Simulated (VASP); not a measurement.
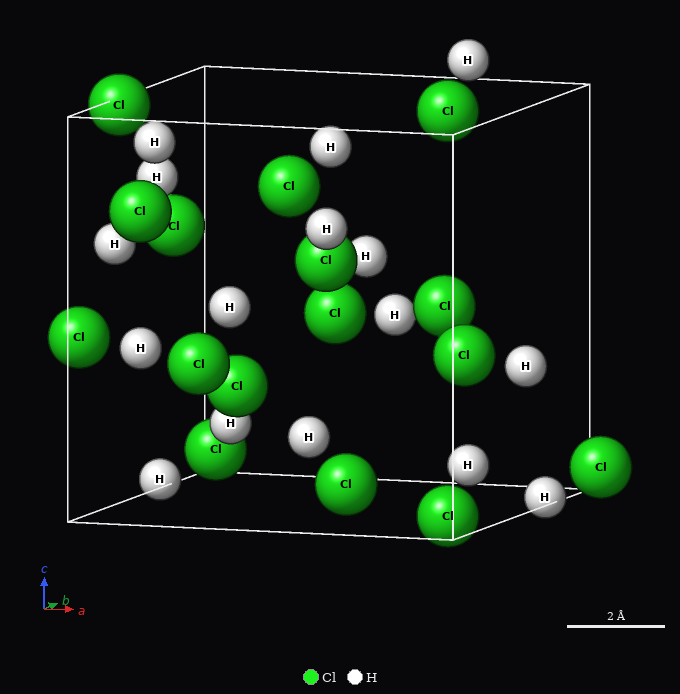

The starting structure (spheres-only view of the cell of the calculation, seen slightly off an axis).

Run report: HCl, molecular dynamics (part 1 of 5)

The run: molecular dynamics of HCl (disordered cell, 24 atoms in the cell). Method and program: Kohn-Sham DFT of a periodic cell, PBE with D3(BJ), VASP PAW PBE potentials, recommended, no spin polarisation (VASP 6.6.1).

It belongs to a series of runs on one base structure; here: dynamics from the last frame of the run before.

### INCAR
```
PREC = Accurate
ENCUT = 520
EDIFF = 1E-5
ISMEAR = -1
SIGMA = 0.05
LREAL = Auto
LASPH = True
NELM = 80
ALGO = Fast
ISIF = 2
LWAVE = False
LCHARG = False
GGA = PE
IVDW = 12
NBANDS = 66
IBRION = 0
NSW = 40
POTIM = 0.5
TEBEG = 300.0
TEEND = 300.0
ISYM = 0
NELMIN = 4
RANDOM_SEED = 493684 0 0
MDALGO = 3
LANGEVIN_GAMMA = 20 20
```

### KPOINTS
```
Automatic mesh
0
Gamma
  1 1 1
```

### POSCAR
```
HCl
1.0
    8.4901850000      0.0000000000      0.0000000000
    0.0000000000      8.4901850000      0.0000000000
    0.0000000000      0.0000000000      8.4901850000
Cl H
12 12
Direct
    0.2830792100      0.4392409000      0.2938550300
   -0.0567239900      0.2427429700      0.4229905200
    0.6309374300      0.1117521300      0.6598205700
    0.6940381200      0.8243360400     -0.0577463300
    0.0449301900      0.6461749000      0.6530654200
    0.3419251300     -0.0072522400      0.4069480900
   -0.0010977800      0.3799032100      0.9822061900
    0.4079347700      0.4702999900      0.7880953800
    0.7188410500      0.7301986400      0.4733183000
    1.0963031700      0.8097541300      0.0826549400
    0.6527817800      0.1976695700      0.0970652900
    0.1554024600      0.0922467800      0.7619907700
    0.2335608100      0.5328284900      0.1879067300
    0.0769029000      0.3170939200      0.3927854500
    0.6699348100      0.0051558000      0.7533150900
    0.7128632000      0.9210155200      0.0565255300
    0.0321968500      0.5641911200      0.7823004400
    0.4071793100      0.0369109200      0.5439642700
    0.1212741700      0.2928924300      0.9057997800
    0.5197428300      0.4581484000      0.8920362600
    0.5756606300      0.7725968400      0.4404619000
    0.9599753600      0.7877147000      0.0050606200
    0.5700191100      0.1584230700      0.2153116200
    0.0625002600      0.1682991600      0.6685073100
```

Machine: 1 thread of Intel Xeon (Sapphire Rapids), 176 GiB of memory available, shared host.

Run as:
```bash
cat potpaw_PBE.64/Cl/POTCAR potpaw_PBE.64/H/POTCAR > POTCAR
mpirun -np 1 vasp_gam > vasp.out
```

### OSZICAR
```
N       E                     dE             d eps       ncg     rms          rms(c)
DAV:   1     0.886586668975E+03    0.88659E+03   -0.42847E+04   132   0.125E+03
DAV:   2     0.424575888158E+02   -0.84413E+03   -0.82118E+03   176   0.248E+02
DAV:   3    -0.725456443184E+02   -0.11500E+03   -0.11443E+03   160   0.102E+02
DAV:   4    -0.752521371233E+02   -0.27065E+01   -0.26969E+01   160   0.189E+01
DAV:   5    -0.753143501274E+02   -0.62213E-01   -0.62186E-01   160   0.299E+00    0.261E+01
RMM:   6    -0.739579181005E+02    0.13564E+01   -0.18222E+00   132   0.348E+00    0.160E+01
RMM:   7    -0.737477523543E+02    0.21017E+00   -0.29158E+00   132   0.442E+00    0.236E+00
RMM:   8    -0.736830454274E+02    0.64707E-01   -0.41842E-01   132   0.200E+00    0.445E-01
RMM:   9    -0.736806096651E+02    0.24358E-02   -0.21973E-02   132   0.606E-01    0.264E-01
RMM:  10    -0.736808614879E+02   -0.25182E-03   -0.10866E-02   132   0.315E-01    0.175E-01
RMM:  11    -0.736802301147E+02    0.63137E-03   -0.66566E-03   132   0.236E-01    0.163E-01
RMM:  12    -0.736799649634E+02    0.26515E-03   -0.13711E-03   133   0.115E-01    0.402E-02
RMM:  13    -0.736799753353E+02   -0.10372E-04   -0.42936E-04   145   0.551E-02    0.378E-02
RMM:  14    -0.736799681514E+02    0.71839E-05   -0.52165E-05   111   0.240E-02
      1 T=   295. E= -.74241327E+02 F= -.75157975E+02 E0= -.75157975E+02  EK= 0.91665E+00 SP= 0.00E+00 SK= 0.00E+00
       N       E                     dE             d eps       ncg     rms          rms(c)
DAV:   1    -0.737058218535E+02   -0.25847E-01   -0.92889E-01   152   0.352E+00    0.130E+00
RMM:   2    -0.737076375852E+02   -0.18157E-02   -0.24130E-02   132   0.581E-01    0.258E-01
RMM:   3    -0.737076792038E+02   -0.41619E-04   -0.28782E-03   132   0.216E-01    0.130E-01
RMM:   4    -0.737076787317E+02    0.47205E-06   -0.96836E-04   132   0.115E-01    0.618E-02
RMM:   5    -0.737076837851E+02   -0.50533E-05   -0.12914E-04   132   0.490E-02    0.432E-02
RMM:   6    -0.737076816107E+02    0.21744E-05   -0.52548E-05   122   0.274E-02
      2 T=   309. E= -.74226045E+02 F= -.75185549E+02 E0= -.75185549E+02  EK= 0.95950E+00 SP= 0.00E+00 SK= 0.00E+00
       N       E                     dE             d eps       ncg     rms          rms(c)
DAV:   1    -0.737321590848E+02   -0.24475E-01   -0.36834E-02   158   0.117E+00    0.550E-01
RMM:   2    -0.737332909513E+02   -0.11319E-02   -0.11972E-02   132   0.392E-01    0.118E-01
RMM:   3    -0.737333549975E+02   -0.64046E-04   -0.84945E-04   132   0.120E-01    0.137E-01
RMM:   4    -0.737333391397E+02    0.15858E-04   -0.16327E-04   132   0.511E-02    0.468E-02
RMM:   5    -0.737333415733E+02   -0.24337E-05   -0.35670E-05   107   0.239E-02
      3 T=   330. E= -.74188778E+02 F= -.75211067E+02 E0= -.75211067E+02  EK= 0.10223E+01 SP= 0.00E+00 SK= 0.00E+00
       N       E                     dE             d eps       ncg     rms          rms(c)
DAV:   1    -0.737458498212E+02   -0.12511E-01   -0.19931E-02   156   0.107E+00    0.314E-01
RMM:   2    -0.737465864287E+02   -0.73661E-03   -0.77479E-03   132   0.328E-01    0.823E-02
RMM:   3    -0.737466350243E+02   -0.48596E-04   -0.59160E-04   132   0.105E-01    0.867E-02
RMM:   4    -0.737466275104E+02    0.75139E-05   -0.11340E-04   132   0.442E-02    0.284E-02
RMM:   5    -0.737466292536E+02   -0.17431E-05   -0.23986E-05    85   0.201E-02
      4 T=   332. E= -.74192749E+02 F= -.75224211E+02 E0= -.75224211E+02  EK= 0.10315E+01 SP= 0.00E+00 SK= 0.00E+00
       N       E                     dE             d eps       ncg     rms          rms(c)
DAV:   1    -0.737443901992E+02    0.22373E-02   -0.17748E-02   144   0.107E+00    0.398E-01
RMM:   2    -0.737452910184E+02   -0.90082E-03   -0.94792E-03   132   0.359E-01    0.114E-01
RMM:   3    -0.737453497709E+02   -0.58753E-04   -0.65572E-04   132   0.110E-01    0.126E-01
RMM:   4    -0.737453410668E+02    0.87041E-05   -0.10682E-04   132   0.448E-02    0.547E-02
RMM:   5    -0.737453427992E+02   -0.17324E-05   -0.30647E-05    95   0.221E-02
      5 T=   335. E= -.74184250E+02 F= -.75222779E+02 E0= -.75222779E+02  EK= 0.10385E+01 SP= 0.00E+00 SK= 0.00E+00
       N       E                     dE             d eps       ncg     rms          rms(c)
DAV:   1    -0.737357763830E+02    0.95647E-02   -0.17541E-02   150   0.108E+00    0.363E-01
RMM:   2    -0.737367246779E+02   -0.94829E-03   -0.10142E-02   132   0.361E-01    0.976E-02
RMM:   3    -0.737367876240E+02   -0.62946E-04   -0.73619E-04   132   0.115E-01    0.111E-01
RMM:   4    -0.737367763704E+02    0.11254E-04   -0.11653E-04   132   0.465E-02    0.498E-02
RMM:   5    -0.737367772247E+02   -0.85438E-06   -0.32329E-05   103   0.226E-02
      6 T=   333. E= -.74182261E+02 F= -.75214065E+02 E0= -.75214065E+02  EK= 0.10318E+01 SP= 0.00E+00 SK= 0.00E+00
       N       E                     dE             d eps       ncg     rms          rms(c)
DAV:   1    -0.737233236910E+02    0.13453E-01   -0.24779E-02   150   0.113E+00    0.367E-01
RMM:   2    -0.737242183245E+02   -0.89463E-03   -0.95273E-03   132   0.361E-01    0.835E-02
RMM:   3    -0.737242778101E+02   -0.59486E-04   -0.70346E-04   132   0.113E-01    0.892E-02
RMM:   4    -0.737242695499E+02    0.82602E-05   -0.11973E-04   132   0.458E-02    0.380E-02
RMM:   5    -0.737242711828E+02   -0.16328E-05   -0.27805E-05    93   0.213E-02
      7 T=   315. E= -.74224536E+02 F= -.75201404E+02 E0= -.75201404E+02  EK= 0.97687E+00 SP= 0.00E+00 SK= 0.00E+00
       N       E                     dE             d eps       ncg     rms          rms(c)
DAV:   1    -0.737075643110E+02    0.16705E-01   -0.19219E-02   166   0.107E+00    0.389E-01
RMM:   2    -0.737084475332E+02   -0.88322E-03   -0.92824E-03   132   0.354E-01    0.966E-02
RMM:   3    -0.737085059821E+02   -0.58449E-04   -0.65489E-04   132   0.109E-01    0.109E-01
RMM:   4    -0.737085005181E+02    0.54640E-05   -0.11468E-04   132   0.451E-02    0.458E-02
RMM:   5    -0.737085025881E+02   -0.20700E-05   -0.27507E-05    90   0.216E-02
      8 T=   295. E= -.74270309E+02 F= -.75185438E+02 E0= -.75185438E+02  EK= 0.91513E+00 SP= 0.00E+00 SK= 0.00E+00
       N       E                     dE             d eps       ncg     rms          rms(c)
DAV:   1    -0.736937454519E+02    0.14755E-01   -0.17257E-02   152   0.103E+00    0.310E-01
RMM:   2    -0.736945299006E+02   -0.78445E-03   -0.84342E-03   132   0.330E-01    0.824E-02
RMM:   3    -0.736945877141E+02   -0.57813E-04   -0.65145E-04   132   0.109E-01    0.902E-02
RMM:   4    -0.736945789949E+02    0.87191E-05   -0.10283E-04   132   0.440E-02    0.351E-02
RMM:   5    -0.736945807480E+02   -0.17531E-05   -0.26721E-05    88   0.209E-02
      9 T=   290. E= -.74272915E+02 F= -.75171317E+02 E0= -.75171317E+02  EK= 0.89840E+00 SP= 0.00E+00 SK= 0.00E+00
       N       E                     dE             d eps       ncg     rms          rms(c)
DAV:   1    -0.736788552840E+02    0.15724E-01   -0.16250E-02   166   0.102E+00    0.354E-01
RMM:   2    -0.736796156555E+02   -0.76037E-03   -0.81951E-03   132   0.326E-01    0.910E-02
RMM:   3    -0.736796685296E+02   -0.52874E-04   -0.62705E-04   132   0.107E-01    0.103E-01
RMM:   4    -0.736796589072E+02    0.96224E-05   -0.10225E-04   132   0.437E-02    0.394E-02
RMM:   5    -0.736796603726E+02   -0.14654E-05   -0.24989E-05    89   0.203E-02
     10 T=   289. E= -.74261033E+02 F= -.75156166E+02 E0= -.75156166E+02  EK= 0.89513E+00 SP= 0.00E+00 SK= 0.00E+00
       N       E                     dE             d eps       ncg     rms          rms(c)
DAV:   1    -0.736661747851E+02    0.13484E-01   -0.27906E-02   142   0.106E+00    0.478E-01
RMM:   2    -0.736671028573E+02   -0.92807E-03   -0.98213E-03   132   0.354E-01    0.122E-01
RMM:   3    -0.736671602131E+02   -0.57356E-04   -0.71744E-04   132   0.112E-01    0.139E-01
RMM:   4    -0.736671450204E+02    0.15193E-04   -0.13551E-04   132   0.470E-02    0.452E-02
RMM:   5    -0.736671473787E+02   -0.23583E-05   -0.29685E-05    97   0.220E-02
     11 T=   281. E= -.74273154E+02 F= -.75143409E+02 E0= -.75143409E+02  EK= 0.87026E+00 SP= 0.00E+00 SK= 0.00E+00
       N       E                     dE             d eps       ncg     rms          rms(c)
DAV:   1    -0.736631781913E+02    0.39668E-02   -0.22582E-02   152   0.101E+00    0.410E-01
RMM:   2    -0.736639920284E+02   -0.81384E-03   -0.87903E-03   132   0.336E-01    0.108E-01
RMM:   3    -0.736640446065E+02   -0.52578E-04   -0.66224E-04   132   0.110E-01    0.120E-01
RMM:   4    -0.736640331546E+02    0.11452E-04   -0.11834E-04   131   0.457E-02    0.389E-02
RMM:   5    -0.736640350610E+02   -0.19064E-05   -0.25902E-05    89   0.211E-02
     12 T=   278. E= -.74278648E+02 F= -.75140067E+02 E0= -.75140067E+02  EK= 0.86142E+00 SP= 0.00E+00 SK= 0.00E+00
       N       E                     dE             d eps       ncg     rms          rms(c)
DAV:   1    -0.736713410677E+02   -0.73079E-02   -0.21400E-02   150   0.102E+00    0.394E-01
RMM:   2    -0.736720847979E+02   -0.74373E-03   -0.79468E-03   132   0.327E-01    0.948E-02
RMM:   3    -0.736721329729E+02   -0.48175E-04   -0.57751E-04   132   0.104E-01    0.106E-01
RMM:   4    -0.736721287769E+02    0.41960E-05   -0.10851E-04   132   0.437E-02    0.323E-02
RMM:   5    -0.736721306176E+02   -0.18407E-05   -0.22226E-05    85   0.200E-02
     13 T=   274. E= -.74297181E+02 F= -.75147941E+02 E0= -.75147941E+02  EK= 0.85076E+00 SP= 0.00E+00 SK= 0.00E+00
       N       E                     dE             d eps       ncg     rms          rms(c)
DAV:   1    -0.736918754101E+02   -0.19747E-01   -0.13396E-02   166   0.956E-01    0.320E-01
RMM:   2    -0.736925292410E+02   -0.65383E-03   -0.69805E-03   132   0.308E-01    0.776E-02
RMM:   3    -0.736925742498E+02   -0.45009E-04   -0.52052E-04   132   0.990E-02    0.884E-02
RMM:   4    -0.736925715650E+02    0.26848E-05   -0.87003E-05   132   0.405E-02
     14 T=   268. E= -.74336270E+02 F= -.75168169E+02 E0= -.75168169E+02  EK= 0.83190E+00 SP= 0.00E+00 SK= 0.00E+00
       N       E                     dE             d eps       ncg     rms          rms(c)
DAV:   1    -0.737129985090E+02   -0.20424E-01   -0.16537E-02   150   0.977E-01    0.409E-01
RMM:   2    -0.737138211930E+02   -0.82268E-03   -0.88800E-03   132   0.339E-01    0.119E-01
RMM:   3    -0.737138814355E+02   -0.60243E-04   -0.66299E-04   132   0.110E-01    0.133E-01
RMM:   4    -0.737138756361E+02    0.57995E-05   -0.10235E-04   130   0.449E-02    0.586E-02
RMM:   5    -0.737138768878E+02   -0.12517E-05   -0.29495E-05    95   0.220E-02
     15 T=   273. E= -.74343541E+02 F= -.75189265E+02 E0= -.75189265E+02  EK= 0.84572E+00 SP= 0.00E+00 SK= 0.00E+00
       N       E                     dE             d eps       ncg     rms          rms(c)
DAV:   1    -0.737350286914E+02   -0.21153E-01   -0.22619E-02   152   0.108E+00    0.482E-01
RMM:   2    -0.737359480299E+02   -0.91934E-03   -0.97068E-03   132   0.361E-01    0.844E-02
RMM:   3    -0.737360100072E+02   -0.61977E-04   -0.72168E-04   132   0.117E-01    0.106E-01
RMM:   4    -0.737360073747E+02    0.26326E-05   -0.12784E-04   132   0.491E-02    0.464E-02
RMM:   5    -0.737360093743E+02   -0.19996E-05   -0.26609E-05    89   0.223E-02
     16 T=   282. E= -.74336974E+02 F= -.75211198E+02 E0= -.75211198E+02  EK= 0.87422E+00 SP= 0.00E+00 SK= 0.00E+00
       N       E                     dE             d eps       ncg     rms          rms(c)
DAV:   1    -0.737495875159E+02   -0.13580E-01   -0.20898E-02   150   0.108E+00    0.429E-01
RMM:   2    -0.737504899902E+02   -0.90247E-03   -0.96362E-03   132   0.354E-01    0.107E-01
RMM:   3    -0.737505444377E+02   -0.54448E-04   -0.68166E-04   132   0.112E-01    0.121E-01
RMM:   4    -0.737505345487E+02    0.98890E-05   -0.11507E-04   132   0.464E-02    0.414E-02
RMM:   5    -0.737505363506E+02   -0.18020E-05   -0.23881E-05    91   0.208E-02
     17 T=   283. E= -.74346317E+02 F= -.75225551E+02 E0= -.75225551E+02  EK= 0.87923E+00 SP= 0.00E+00 SK= 0.00E+00
       N       E                     dE             d eps       ncg     rms          rms(c)
DAV:   1    -0.737477193314E+02    0.28152E-02   -0.87795E-03   168   0.100E+00    0.375E-01
RMM:   2    -0.737483733239E+02   -0.65399E-03   -0.68572E-03   132   0.316E-01    0.936E-02
RMM:   3    -0.737484141633E+02   -0.40839E-04   -0.45791E-04   132   0.936E-02    0.109E-01
RMM:   4    -0.737484119305E+02    0.22327E-05   -0.72426E-05   132   0.379E-02
     18 T=   279. E= -.74357932E+02 F= -.75223294E+02 E0= -.75223294E+02  EK= 0.86536E+00 SP= 0.00E+00 SK= 0.00E+00
       N       E                     dE             d eps       ncg     rms          rms(c)
DAV:   1    -0.737262472214E+02    0.22167E-01   -0.98224E-03   152   0.101E+00    0.278E-01
RMM:   2    -0.737268550163E+02   -0.60779E-03   -0.68187E-03   132   0.314E-01    0.884E-02
RMM:   3    -0.737269027531E+02   -0.47737E-04   -0.51242E-04   132   0.993E-02    0.968E-02
RMM:   4    -0.737269020958E+02    0.65736E-06   -0.75684E-05   132   0.397E-02
     19 T=   277. E= -.74343836E+02 F= -.75201678E+02 E0= -.75201678E+02  EK= 0.85784E+00 SP= 0.00E+00 SK= 0.00E+00
       N       E                     dE             d eps       ncg     rms          rms(c)
DAV:   1    -0.736966194934E+02    0.30283E-01   -0.27686E-02   136   0.114E+00    0.446E-01
RMM:   2    -0.736975450112E+02   -0.92552E-03   -0.10024E-02   132   0.371E-01    0.976E-02
RMM:   3    -0.736976020526E+02   -0.57041E-04   -0.71499E-04   132   0.115E-01    0.104E-01
RMM:   4    -0.736975933026E+02    0.87500E-05   -0.11790E-04   131   0.475E-02    0.431E-02
RMM:   5    -0.736975948126E+02   -0.15100E-05   -0.26912E-05    89   0.217E-02
     20 T=   278. E= -.74309850E+02 F= -.75172285E+02 E0= -.75172285E+02  EK= 0.86243E+00 SP= 0.00E+00 SK= 0.00E+00
       N       E                     dE             d eps       ncg     rms          rms(c)
DAV:   1    -0.736661189463E+02    0.31474E-01   -0.18047E-02   152   0.108E+00    0.336E-01
RMM:   2    -0.736668243253E+02   -0.70538E-03   -0.74533E-03   132   0.327E-01    0.939E-02
RMM:   3    -0.736668663027E+02   -0.41977E-04   -0.54240E-04   132   0.102E-01    0.932E-02
RMM:   4    -0.736668595677E+02    0.67350E-05   -0.10567E-04   132   0.434E-02    0.318E-02
RMM:   5    -0.736668611191E+02   -0.15514E-05   -0.19541E-05    85   0.191E-02
     21 T=   269. E= -.74306080E+02 F= -.75141499E+02 E0= -.75141499E+02  EK= 0.83542E+00 SP= 0.00E+00 SK= 0.00E+00
       N       E                     dE             d eps       ncg     rms          rms(c)
DAV:   1    -0.736421919678E+02    0.24668E-01   -0.15453E-02   150   0.987E-01    0.278E-01
RMM:   2    -0.736427586542E+02   -0.56669E-03   -0.61023E-03   132   0.293E-01    0.708E-02
RMM:   3    -0.736428028990E+02   -0.44245E-04   -0.45491E-04   132   0.933E-02    0.788E-02
RMM:   4    -0.736428016293E+02    0.12698E-05   -0.70964E-05   132   0.375E-02
     22 T=   259. E= -.74314387E+02 F= -.75117461E+02 E0= -.75117461E+02  EK= 0.80307E+00 SP= 0.00E+00 SK= 0.00E+00
       N       E                     dE             d eps       ncg     rms          rms(c)
DAV:   1    -0.736191004477E+02    0.23702E-01   -0.14205E-02   168   0.948E-01    0.337E-01
RMM:   2    -0.736197838843E+02   -0.68344E-03   -0.73967E-03   132   0.314E-01    0.104E-01
RMM:   3    -0.736198314581E+02   -0.47574E-04   -0.52136E-04   132   0.983E-02    0.110E-01
RMM:   4    -0.736198277189E+02    0.37392E-05   -0.82644E-05   132   0.398E-02
     23 T=   264. E= -.74274382E+02 F= -.75094489E+02 E0= -.75094489E+02  EK= 0.82011E+00 SP= 0.00E+00 SK= 0.00E+00
       N       E                     dE             d eps       ncg     rms          rms(c)
DAV:   1    -0.736120476528E+02    0.77838E-02   -0.26747E-02   134   0.103E+00    0.439E-01
RMM:   2    -0.736129601306E+02   -0.91248E-03   -0.98105E-03   132   0.352E-01    0.113E-01
RMM:   3    -0.736130034861E+02   -0.43356E-04   -0.69540E-04   132   0.112E-01    0.117E-01
RMM:   4    -0.736129847231E+02    0.18763E-04   -0.15042E-04   132   0.487E-02    0.403E-02
RMM:   5    -0.736129867991E+02   -0.20760E-05   -0.30523E-05    99   0.224E-02
     24 T=   274. E= -.74237167E+02 F= -.75087668E+02 E0= -.75087668E+02  EK= 0.85050E+00 SP= 0.00E+00 SK= 0.00E+00
       N       E                     dE             d eps       ncg     rms          rms(c)
DAV:   1    -0.736160809453E+02   -0.30962E-02   -0.14784E-02   160   0.936E-01    0.359E-01
RMM:   2    -0.736167854626E+02   -0.70452E-03   -0.74368E-03   132   0.313E-01    0.769E-02
RMM:   3    -0.736168258455E+02   -0.40383E-04   -0.53452E-04   132   0.100E-01    0.842E-02
RMM:   4    -0.736168179186E+02    0.79269E-05   -0.94989E-05   132   0.418E-02
     25 T=   266. E= -.74266540E+02 F= -.75091538E+02 E0= -.75091538E+02  EK= 0.82500E+00 SP= 0.00E+00 SK= 0.00E+00
       N       E                     dE             d eps       ncg     rms          rms(c)
DAV:   1    -0.736293572279E+02   -0.12531E-01   -0.19271E-02   142   0.911E-01    0.330E-01
RMM:   2    -0.736300067344E+02   -0.64951E-03   -0.73146E-03   132   0.306E-01    0.134E-01
RMM:   3    -0.736300574223E+02   -0.50688E-04   -0.56941E-04   132   0.101E-01    0.139E-01
RMM:   4    -0.736300502272E+02    0.71950E-05   -0.96656E-05   132   0.421E-02
```

Cost: the PBE+D3(BJ) dynamics run behind this (24 atoms in its input) took 15 min (wall time) on one MPI rank of Intel Xeon Platinum 8488C (Sapphire Rapids). The machine was shared, so the time is rough.
